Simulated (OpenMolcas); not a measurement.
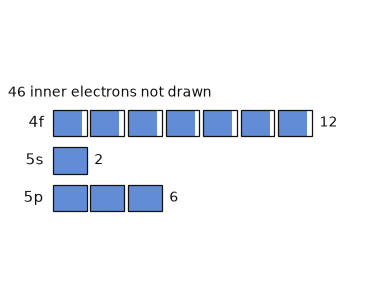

*The outer shells of the leading configuration of the lowest level: a box for each of the 2l + 1 orbitals, shaded by the share of the shell that is filled, with the electron count at the right.*

# Tm³⁺ complex: multiconfigurational calculation

System: Tm³⁺ with 6 ligands (O; trigonal prism, 2.4 Å), neutralised by 6 outer point charges of +1.5 e, whose field is part of the energies.
Method: state-averaged CASSCF, active space 12 electrons in the shell 4f, basis ANO-RCC-VDZP on the metal and ANO-RCC-VDZP on the ligands, DKH2 scalar Hamiltonian, spin-orbit coupling by RASSI with atomic mean-field integrals (OpenMolcas).

## Input
```
&GATEWAY
Coord
7

Tm 0.0 0.0 0.0
O 1.866836 0.000000 1.508285
O -0.933418 1.616728 1.508285
O -0.933418 -1.616728 1.508285
O 1.866836 0.000000 -1.508285
O -0.933418 1.616728 -1.508285
O -0.933418 -1.616728 -1.508285
Basis=Tm.ANO-RCC-VDZP,O.ANO-RCC-VDZP
Group=NoSym
NoMove
AngMom=0.0 0.0 0.0
AMFI
RICD
XField
6 Angstrom 0
3.733672 0.000000 3.016570 1.500000
-1.866836 3.233456 3.016570 1.500000
-1.866836 -3.233456 3.016570 1.500000
3.733672 0.000000 -3.016570 1.500000
-1.866836 3.233456 -3.016570 1.500000
-1.866836 -3.233456 -3.016570 1.500000
&SEWARD
&RASSCF
FileOrb=start.orb
Symmetry=1
Spin=3
nActEl=12 0 0
Inactive=57
Ras2=7
CIRoot=21 21 1
SDav=21
CIMx=300
Iter=150 100
PrWF=0.3
OrbListing=Nothing
MaxOrb=0
LevShft=1.0
>>> COPY $Project.JobIph JOB001
&RASSCF
FileOrb=start.orb
Symmetry=1
Spin=1
nActEl=12 0 0
Inactive=57
Ras2=7
CIRoot=28 28 1
SDav=28
CIMx=300
Iter=150 100
PrWF=0.3
OrbListing=Nothing
MaxOrb=0
CIOnly
LevShft=1.0
>>> COPY $Project.JobIph JOB002
&RASSI
NrOfJobIphs=2 21 27
1 2 3 4 5 6 7 8 9 10 11 12 13 14 15 16 17 18 19 20 21
1 2 3 4 5 6 7 8 9 10 11 12 13 14 15 16 17 18 19 20 21 22 23 24 25 26 27
IphNames
JOB001
JOB002
EJob
SpinOrbit
DIPRint=1.0
SOCoupling=1000.0
Subsets=2
Property=9
'ANGMOM' 1 'ANGMOM' 2 'ANGMOM' 3 'MLTPL  1' 1 'MLTPL  1' 2 'MLTPL  1' 3
'AMFI' 1 'AMFI' 2 'AMFI' 3
SOProperty=3
'ANGMOM' 1 'ANGMOM' 2 'ANGMOM' 3
```

The file start.orb holds starting orbitals from an earlier step. A driver script formed the levels outside the program, from RASSI's spin-orbit matrix and the active-space energies, averaged over the components of each term or state.

Hardware: 1 thread of Arm Neoverse V2, 128 GiB of memory available, shared host.

Run as:
```bash
OMP_NUM_THREADS=1 MOLCAS_MEM=2457 MOLCAS_PROJECT=a pymolcas a.inp > a.log  # once for each step of the input, in one work folder
```

## The program's output (extracts)
```
--- SEWARD ---
Basis set label: TM.ANO-RCC...7S6P4D2F1G.

      Electronic valence basis set:
      ------------------
      Associated Effective Charge  69.000000 au
      Associated Actual Charge     69.000000 au
      Nuclear Model: Point charge

      Shell  nPrim  nBasis  Cartesian Spherical Contaminant
         s      25       7        X
         p      22       6        X
         d      15       4                 X
         f      11       2                 X
         g       4       1                 X
                  Relativistic Douglas-Kroll-Hess integrals:
                    - DKH order of Hamiltonian: 2
                    - DKH order of Properties : 0
                  Atomic mean-field integrals
--- RASSCF ---
Wave function specifications:
      -----------------------------

      Number of closed shell electrons         114
      Number of electrons in active shells      12
      Max number of holes in RAS1 space          0
      Max nr of electrons in RAS3 space          0
      Number of inactive orbitals               57
      Number of active orbitals                  7
      Number of secondary orbitals              88
      Spin quantum number                      1.0
      State symmetry                             1
Orbital specifications:
      -----------------------

      Symmetry species                           1
                                                 a
      Frozen orbitals                            0
      Inactive orbitals                         57
      Active orbitals                            7
      RAS1 orbitals                              0
      RAS2 orbitals                              7
      RAS3 orbitals                              0
      Secondary orbitals                        88
      Deleted orbitals                           0
      Number of basis functions                152
      Number of CSFs                            21
      Number of root(s) required                21
      Iter CI   SX   CI       RASSCF       Energy    max ROT     max BLB   max BLB  Level Ln srch  Step   QN
          iter iter root      energy       change     param      element    value   shift minimum  type update
 Nr of preliminary CI iterations:   1
      Total energies have been shifted. Add               -14000.00 au
        1   1    9    0    -4.94408655    0.00E+00  -7.66E-02   35 109 1 -6.55E-01*  1.93   0.00    SX    NO
        2   1   11    0    -7.16318255   -2.22E+00* -6.57E-02   30 100 1 -3.86E-01*  1.35   0.00    SX    NO
        3   1   11    0    -8.02999322   -8.67E-01* -3.14E-02   30 100 1 -1.47E-01*  1.28   0.00    SX    NO
        4   1   11    0    -8.21101437   -1.81E-01* -1.20E-02   54 144 1  6.94E-02*  1.18   0.00    SX    NO
        5   1   10    0    -8.27015679   -5.91E-02* -1.41E-02   29  99 1  4.34E-02*  1.20   2.50    LS   YES
        6   1   10    0    -8.30609083   -3.59E-02* -1.38E-02   64  76 1  7.23E-02*  1.22   1.47    QN   YES
        7   1   10    0    -8.33389425   -2.78E-02*  1.25E-02   31 101 1  3.21E-02*  1.15   1.41    QN   YES
        8   1   10    0    -8.34913245   -1.52E-02*  9.11E-03   54 144 1 -3.07E-02*  1.17   1.72    QN   YES
        9   1    9    0    -8.35665599   -7.52E-03*  4.18E-03   29  99 1 -1.71E-02*  1.17   1.49    LS   YES
       10   1    9    0    -8.35755691   -9.01E-04* -1.94E-03   29  99 1 -1.09E-02*  1.18   1.07    QN   YES
        ...
       20   1    6    0    -8.35916739   -7.55E-08* -1.37E-05   61  73 1 -3.73E-05   1.18   1.38    QN   YES
       21   1    6    0    -8.35916741   -2.16E-08* -1.03E-05   27  98 1  1.61E-05   1.18   1.61    QN   YES
       22   1    5    0    -8.35916742   -1.06E-08* -1.05E-05   32 100 1  1.30E-05   1.18   1.55    QN   YES
       23   1    5    0    -8.35916743   -6.30E-09   8.27E-06   58  70 1  1.19E-05   1.18   1.51    QN   YES
      Convergence after 23 iterations
       24   1    5    0    -8.35916743   -3.18E-09   8.27E-06   26  97 1 -6.83E-06   1.18   1.51    QN   YES
      Natural orbitals and occupation numbers for root  1
      sym 1:   1.978907   1.625123   1.395970   2.000000   1.395970   1.625123   1.978907
      Natural orbitals and occupation numbers for root  2
      sym 1:   2.000000   1.621602   1.621602   1.978420   1.399978   1.399978   1.978420
      Natural orbitals and occupation numbers for root  3
      sym 1:   1.977021   1.625207   1.397771   1.977021   1.625207   1.397771   2.000000
::    RASSCF root number  1 Total energy: -14008.39660170
::    RASSCF root number  2 Total energy: -14008.39641925
::    RASSCF root number  3 Total energy: -14008.39641925
::    RASSCF root number  4 Total energy: -14008.39589103
::    RASSCF root number  5 Total energy: -14008.39589103
::    RASSCF root number  6 Total energy: -14008.39509909
::    RASSCF root number  7 Total energy: -14008.39504991
::    RASSCF root number  8 Total energy: -14008.39422593
::    RASSCF root number  9 Total energy: -14008.39422593
::    RASSCF root number 10 Total energy: -14008.39412487
::    RASSCF root number 11 Total energy: -14008.39412487
::    RASSCF root number 12 Total energy: -14008.35979208
::    RASSCF root number 13 Total energy: -14008.35976447
::    RASSCF root number 14 Total energy: -14008.35898088
::    RASSCF root number 15 Total energy: -14008.35898088
::    RASSCF root number 16 Total energy: -14008.35884933
::    RASSCF root number 17 Total energy: -14008.35884933
::    RASSCF root number 18 Total energy: -14008.35882750
::    RASSCF root number 19 Total energy: -14008.22767496
::    RASSCF root number 20 Total energy: -14008.22767496
::    RASSCF root number 21 Total energy: -14008.22504875
--- RASSCF ---
Wave function specifications:
      -----------------------------

      Number of closed shell electrons         114
      Number of electrons in active shells      12
      Max number of holes in RAS1 space          0
      Max nr of electrons in RAS3 space          0
      Number of inactive orbitals               57
      Number of active orbitals                  7
      Number of secondary orbitals              88
      Spin quantum number                      0.0
      State symmetry                             1
Orbital specifications:
      -----------------------

      Symmetry species                           1
                                                 a
      Frozen orbitals                            0
      Inactive orbitals                         57
      Active orbitals                            7
      RAS1 orbitals                              0
      RAS2 orbitals                              7
      RAS3 orbitals                              0
      Secondary orbitals                        88
      Deleted orbitals                           0
      Number of basis functions                152
      Number of CSFs                            28
      Number of root(s) required                28
      Iter CI   SX   CI       RASSCF       Energy    max ROT     max BLB   max BLB  Level Ln srch  Step   QN
          iter iter root      energy       change     param      element    value   shift minimum  type update
 Nr of preliminary CI iterations:   1
        1   1    0    0-14008.27439987    0.00E+00   0.00E+00   61  73 1 -7.98E-03*  0.00   0.00    SX    NO
      Natural orbitals and occupation numbers for root  1
      sym 1:   1.891701   1.362201   1.985669   1.520597   1.985669   1.362199   1.891964
      Natural orbitals and occupation numbers for root  2
      sym 1:   2.000000   1.599313   1.471328   1.929359   1.599313   1.471328   1.929359
      Natural orbitals and occupation numbers for root  3
      sym 1:   1.599096   1.599096   2.000000   1.929420   1.471484   1.471484   1.929420
::    RASSCF root number  1 Total energy: -14008.35509224
::    RASSCF root number  2 Total energy: -14008.35470886
::    RASSCF root number  3 Total energy: -14008.35470886
::    RASSCF root number  4 Total energy: -14008.35449747
::    RASSCF root number  5 Total energy: -14008.35449747
::    RASSCF root number  6 Total energy: -14008.35390893
::    RASSCF root number  7 Total energy: -14008.35390893
::    RASSCF root number  8 Total energy: -14008.35360749
::    RASSCF root number  9 Total energy: -14008.35354268
::    RASSCF root number 10 Total energy: -14008.26902387
::    RASSCF root number 11 Total energy: -14008.26902387
::    RASSCF root number 12 Total energy: -14008.26792220
::    RASSCF root number 13 Total energy: -14008.26792220
::    RASSCF root number 14 Total energy: -14008.26652126
::    RASSCF root number 15 Total energy: -14008.24251318
::    RASSCF root number 16 Total energy: -14008.24247870
::    RASSCF root number 17 Total energy: -14008.24247869
::    RASSCF root number 18 Total energy: -14008.24234496
::    RASSCF root number 19 Total energy: -14008.24234496
::    RASSCF root number 20 Total energy: -14008.24202831
::    RASSCF root number 21 Total energy: -14008.24200762
::    RASSCF root number 22 Total energy: -14008.24132602
::    RASSCF root number 23 Total energy: -14008.24132602
::    RASSCF root number 24 Total energy: -14008.24001875
::    RASSCF root number 25 Total energy: -14008.24001875
::    RASSCF root number 26 Total energy: -14008.23767118
::    RASSCF root number 27 Total energy: -14008.23767108
::    RASSCF root number 28 Total energy: -14008.02008119
--- RASSI ---
SPIN-FREE ENERGIES:
  (Shifted by EMIN (a.u.) =     -14008.3966016982)

 SF State       Relative EMIN(au)   Rel lowest level(eV)    D:o, cm**(-1)

     1             0.0000000000        0.0000000000              0.0000
     2             0.0001824450        0.0049645823             40.0421
     3             0.0001824463        0.0049646174             40.0423
     4             0.0007106726        0.0193383868            155.9746
     5             0.0007106726        0.0193383868            155.9746
     6             0.0015026083        0.0408880536            329.7844
     7             0.0015517870        0.0422262750            340.5779
     8             0.0023757692        0.0646479737            521.4211
     9             0.0023757692        0.0646479737            521.4211
    10             0.0024768234        0.0673977993            543.5999
    11             0.0024768234        0.0673977993            543.5999
    12             0.0368096179        1.0016407303           8078.7773
    13             0.0368372299        1.0023920910           8084.8375
    14             0.0376208192        1.0237146431           8256.8154
    15             0.0376208192        1.0237146431           8256.8154
    16             0.0377523660        1.0272942122           8285.6866
    17             0.0377523660        1.0272942122           8285.6866
    18             0.0377742022        1.0278884058           8290.4791
    22             0.0415094337        1.1295292322           9110.2677
    23             0.0418928138        1.1399615361           9194.4099
    24             0.0418928138        1.1399615361           9194.4099
    25             0.0421042106        1.1457139361           9240.8061
    26             0.0421042106        1.1457139361           9240.8061
    27             0.0426927421        1.1617286955           9369.9738
    28             0.0426927421        1.1617286955           9369.9738
    29             0.0429941846        1.1699313639           9436.1328
    30             0.0430589954        1.1716949551           9450.3571
    31             0.1275778035        3.4715688876          28000.0914
    32             0.1275778035        3.4715688876          28000.0914
    33             0.1286794781        3.5015469805          28241.8810
    34             0.1286794793        3.5015470135          28241.8813
    35             0.1300804191        3.5396685280          28549.3520
    36             0.1540884938        4.1929615217          33818.5154
    37             0.1541229809        4.1938999618          33826.0844
    38             0.1541229827        4.1939000113          33826.0848
    39             0.1542567186        4.1975391516          33855.4365
    40             0.1542567186        4.1975391516          33855.4365
    41             0.1545733624        4.2061554689          33924.9317
    42             0.1545940548        4.2067185376          33929.4732
    43             0.1552756518        4.2252657362          34079.0664
Eigenvalues of complex Hamiltonian:
   -----------------------------------
  (Shifted by EMIN (a.u.) =     -14008.3966016982)

 SO State       Relative EMIN(au)   Rel lowest level(eV)    D:o, cm**(-1)

     1            -0.0318997561        0.0000000000              0.0000
     2            -0.0317765499        0.0033526105             27.0406
     3            -0.0317765487        0.0033526435             27.0409
     4            -0.0314168100        0.0131416318            105.9944
     5            -0.0314168101        0.0131416294            105.9944
     6            -0.0308714499        0.0279816381            225.6871
     7            -0.0308364728        0.0289334132            233.3637
     8            -0.0301701542        0.0470648647            379.6037
     9            -0.0301701542        0.0470648650            379.6037
    10            -0.0295628768        0.0635897245            512.8857
    11            -0.0295628768        0.0635897245            512.8857
    12            -0.0294528547        0.0665835782            537.0328
    13            -0.0294528207        0.0665845042            537.0402
    14            -0.0004163257        0.8567077847           6909.8143
    15            -0.0004163257        0.8567077848           6909.8143
    16            -0.0003499347        0.8585143753           6924.3854
    17            -0.0001433758        0.8641351308           6969.7199
    18            -0.0001433758        0.8641351305           6969.7199
    19             0.0002585766        0.8750728108           7057.9382
    20             0.0002585766        0.8750728115           7057.9382
    21             0.0003196834        0.8767356134           7071.3496
    22             0.0003493811        0.8775437295           7077.8675
    23             0.0063288060        1.0402521694           8390.1996
    24             0.0064833869        1.0444585285           8424.1262
    25             0.0064833879        1.0444585576           8424.1264
    26             0.0069369483        1.0568005633           8523.6714
    27             0.0069369485        1.0568005687           8523.6714
    28             0.0076146479        1.0752417109           8672.4093
    29             0.0076345313        1.0757827633           8676.7731
    30             0.0083244907        1.0945575171           8828.2017
    31             0.0083244907        1.0945575173           8828.2017
    32             0.0086179371        1.1025426005           8892.6058
    33             0.0086179371        1.1025426005           8892.6058
    34             0.0295361813        1.6717570230          13483.6297
    35             0.0296158095        1.6739238155          13501.1061
    36             0.0296158102        1.6739238347          13501.1062
    37             0.0299305190        1.6824874963          13570.1768
    38             0.0299305191        1.6824875002          13570.1769
    39             0.0304304204        1.6960905065          13679.8925
    40             0.0304728012        1.6972437466          13689.1940
    41             0.0306694061        1.7025936392          13732.3438
Weights of the five most important spin-orbit-free states for each spin-orbit state.

 SO State  Total energy (au)           Spin-free states, spin, and weights
 -------------------------------------------------------------------------------------------------------
    1        -0.031900       1 1.0  0.5418    2 1.0  0.2258    3 1.0  0.2258   36 0.0  0.0065   22 0.0  0.0000
    2        -0.031777       2 1.0  0.5248    1 1.0  0.3208    4 1.0  0.0739    5 1.0  0.0739   37 0.0  0.0065
    3        -0.031777       3 1.0  0.5248    1 1.0  0.3208    5 1.0  0.0739    4 1.0  0.0739   38 0.0  0.0065
    4        -0.031417       5 1.0  0.4748    3 1.0  0.2156    2 1.0  0.2156    6 1.0  0.0468    7 1.0  0.0405
    5        -0.031417       4 1.0  0.4748    3 1.0  0.2156    2 1.0  0.2156    6 1.0  0.0468    7 1.0  0.0405
    6        -0.030871       6 1.0  0.3954    5 1.0  0.2791    4 1.0  0.2791    9 1.0  0.0198    8 1.0  0.0198
    7        -0.030836       7 1.0  0.3949    4 1.0  0.2754    5 1.0  0.2754    8 1.0  0.0237    9 1.0  0.0237
    8        -0.030170       7 1.0  0.3465    6 1.0  0.3408    8 1.0  0.2856   11 1.0  0.0076   10 1.0  0.0076
    9        -0.030170       7 1.0  0.3465    6 1.0  0.3408    9 1.0  0.2856   10 1.0  0.0076   11 1.0  0.0076
   10        -0.029563       9 1.0  0.4142    8 1.0  0.4142   10 1.0  0.0839   11 1.0  0.0812   45 0.0  0.0033
   11        -0.029563       9 1.0  0.4142    8 1.0  0.4142   11 1.0  0.0839   10 1.0  0.0812   46 0.0  0.0033
   12        -0.029453      11 1.0  0.4968   10 1.0  0.4968   47 0.0  0.0063    3 1.0  0.0000    2 1.0  0.0000
```

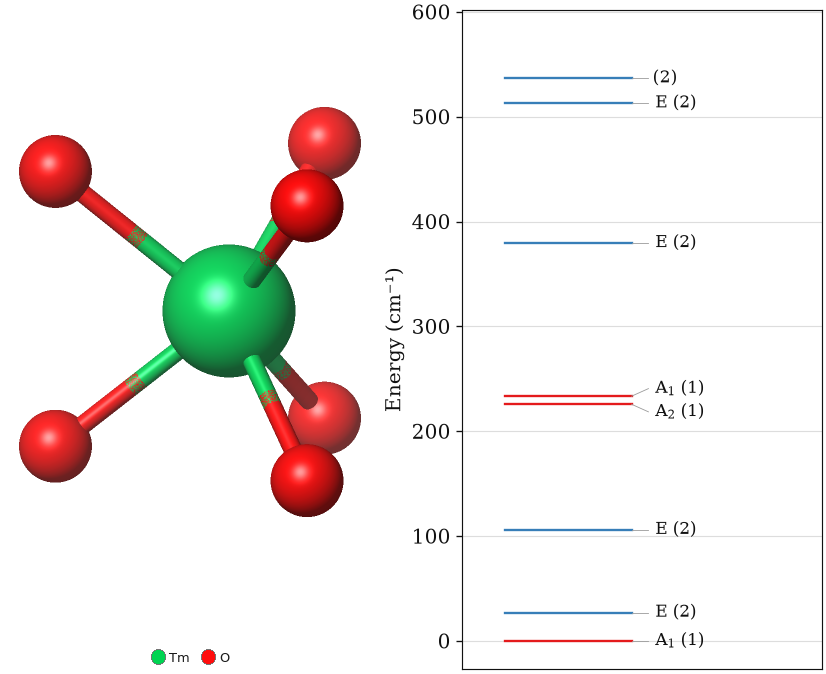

*Tm³⁺ (4f¹²) with 6 ligands, O²⁻, at 2.4 Å (arrangement: trigonal prism, D3h), axial distortion 1.04, neutralised by outer point charges of +1.5 e, and its levels. Labels give the representation in O, Td, D4 or D3 as the site allows (double group for half-integer spin) where it could be assigned and, in brackets, the degeneracy; spin-free states, where drawn, share the zero of the spin-orbit levels.*

The ground level is A₁, non-degenerate, 99 % from states of spin multiplicity 3 (of the 28 states of multiplicity 1, 27 enter the spin-orbit step). The next level lies at 27 cm⁻¹ (E). The lowest J multiplet spreads over 537 cm⁻¹. The active orbitals hold 100 % metal character (Löwdin), and the Mulliken charge of the metal is +2.31.

## Results in brief

- outcome: converged
- energy of the lowest spin-free term: −14008.39660 hartree
- energy of the lowest spin-orbit level: −14008.42850 hartree
- largest spread among components of a term: 0.0 cm⁻¹
- wall time: 66 s
- peak memory: 0.6 GiB

## Remarks

Without dynamic correlation the splittings between terms come out too large, often by 20 to 50 %. Caveats: bare point charges leave oxide and sulfide ligands too diffuse, field too small; distances are set from ionic radii, not optimised.
